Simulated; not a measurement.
# HF/3-21G run of [C3H7]+ (SMILES C[CH+]C)

What is the vertical ionisation energy of [C3H7]+ at HF/3-21G? 

Program for the calculation: unnamed code.

### 1 The system as given

[C3H7]+: 10 atoms, total charge +1, spin state singlet. As SMILES, `C[CH+]C`. Geometry: relaxed at PBE0-D4/def2-TZVP.

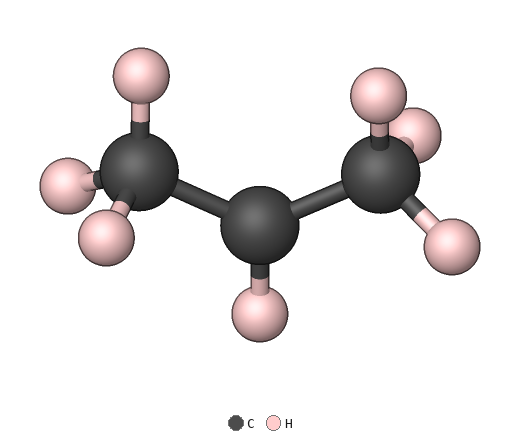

Viewed from a chosen angle; carbon dark grey, hydrogen pink.

### 2 A single-point energy at HF/3-21G

File molecule.yaml:

```yaml
basis:
  gaussian: {orbitals: 3-21G.json}
crystal:
  periodic: [false, false, false]
  atoms:
    - symbol: C
      position_ang: [-0.816200, 0.873400, -0.464500]
    - symbol: C
      position_ang: [0.173500, -0.154700, -0.422500]
    - symbol: C
      position_ang: [0.696200, -0.765000, 0.757600]
    - symbol: H
      position_ang: [-1.706300, 0.291700, -0.812700]
    - symbol: H
      position_ang: [-0.666300, 1.585500, -1.282300]
    - symbol: H
      position_ang: [-1.064400, 1.329300, 0.491900]
    - symbol: H
      position_ang: [0.566100, -0.506600, -1.379700]
    - symbol: H
      position_ang: [0.930700, -1.826500, 0.627300]
    - symbol: H
      position_ang: [0.174400, -0.528000, 1.682600]
    - symbol: H
      position_ang: [1.712300, -0.299100, 0.802300]
total_charge: 1
hamiltonian: {xc: hf}
accuracy: high
output: {orbitals: {seedname: orbitals}}
```

The basis set 3-21G is read from a file made from the Basis Set Exchange's data (not shown).

On the command line:

```bash
$ dft run molecule.yaml --threads 1 --pin off --max-ram 2610MiB --events-out events.jsonl --progress --plain --runs-dir runs
```

What it wrote:

```text
Warning: RAYON_NUM_THREADS=1 ignored (pool sized by the plan → 1); use --threads N
Functional definition: HF
  name "HF"
  exchange = exact_x
  correlation = 0
985 factors; integrals over basis functions are off by at most 4.2e-9 eV
mean field evaluation 1: about -3174.1875 eV, gradient 2.8e1 eV
mean field evaluation 2: about -3174.1575 eV, gradient 2.8e1 eV
mean field evaluation 4: about -3176.1933 eV, gradient 2.0e0 eV
mean field evaluation 8: about -3176.2142 eV, gradient 5.5e-5 eV
mean field -3176.21415211 eV, -116.7237171747 hartree, gradient 1.5e-8 eV, S^2 0.000000; 0 other end points of the search recorded, 0 dependent functions left out
reference -3176.21415211 eV, -116.7237171747 hartree; 12, 12 occupied and 29, 29 virtual orbitals, 985 factors
Total energy: -3176.21415211 eV, -116.7237171747 hartree
```

Wall time 0.32 s (1 thread of Arm Neoverse V1, shared host).

### 3 Doublet [C3H7]2+

File input.yaml:

```yaml
crystal:
  periodic: [false, false, false]
  atoms:
    - {symbol: C, position_ang: [-0.816200, 0.873400, -0.464500]}
    - {symbol: C, position_ang: [0.173500, -0.154700, -0.422500]}
    - {symbol: C, position_ang: [0.696200, -0.765000, 0.757600]}
    - {symbol: H, position_ang: [-1.706300, 0.291700, -0.812700]}
    - {symbol: H, position_ang: [-0.666300, 1.585500, -1.282300]}
    - {symbol: H, position_ang: [-1.064400, 1.329300, 0.491900]}
    - {symbol: H, position_ang: [0.566100, -0.506600, -1.379700]}
    - {symbol: H, position_ang: [0.930700, -1.826500, 0.627300]}
    - {symbol: H, position_ang: [0.174400, -0.528000, 1.682600]}
    - {symbol: H, position_ang: [1.712300, -0.299100, 0.802300]}
basis:
  gaussian: {orbitals: 3-21G.json}
output: {orbitals: {seedname: orbitals}}
total_charge: 2
accuracy: high
magnetization: {spin_polarized: true, initial_magnetization: 1}
hamiltonian: {xc: hf}
```

The basis set 3-21G is read from a file made from the Basis Set Exchange's data (not shown).

On the command line:

```bash
$ dft run input.yaml --threads 1 --pin off --max-ram 2610MiB --events-out events.jsonl --progress --plain --runs-dir runs
```

What it wrote (excerpt; [...] marks lines left out):

```text
Warning: RAYON_NUM_THREADS=1 ignored (pool sized by the plan → 1); use --threads N
[... 2 set-up lines as earlier in the session ...]
[...]
985 factors; integrals over basis functions are off by at most 4.2e-9 eV
[...]
mean field -3156.68114312 eV, -116.0058923342 hartree, gradient 3.6e-8 eV, S^2 0.768042; 4 other end points of the search recorded, 0 dependent functions left out
reference -3156.68114312 eV, -116.0058923342 hartree; 12, 11 occupied and 29, 30 virtual orbitals, 985 factors
Total energy: -3156.68114312 eV, -116.0058923342 hartree
```

Run time: 1.4 s. Hardware: 1 thread of Arm Neoverse V1, shared host; peak memory 0.1 GiB.

### 4 Results

Level: HF/3-21G.

| quantity | value |
| --- | --- |
| singlet [C3H7]+: total energy | -116.72372 Eh |
| singlet [C3H7]+: HOMO energy | -20.51 eV |
| singlet [C3H7]+: LUMO energy | -4.99 eV |
| singlet [C3H7]+: HOMO–LUMO gap | 15.51 eV |
| doublet [C3H7]2+: total energy | -116.00589 Eh |
| doublet [C3H7]2+: HOMO energy (highest over α and β) | -26.89 eV |
| doublet [C3H7]2+: LUMO energy (lowest over α and β) | -18.32 eV |
| doublet [C3H7]2+: ⟨S²⟩ | 0.768 |
| vertical ionisation energy (to the doublet dication) | 19.533 eV |

**Reading.** Removing an electron at fixed nuclei costs 19.53 eV (1885 kJ/mol). The negative HOMO energy of the first species, 20.51 eV, lies 0.97 eV above that difference.
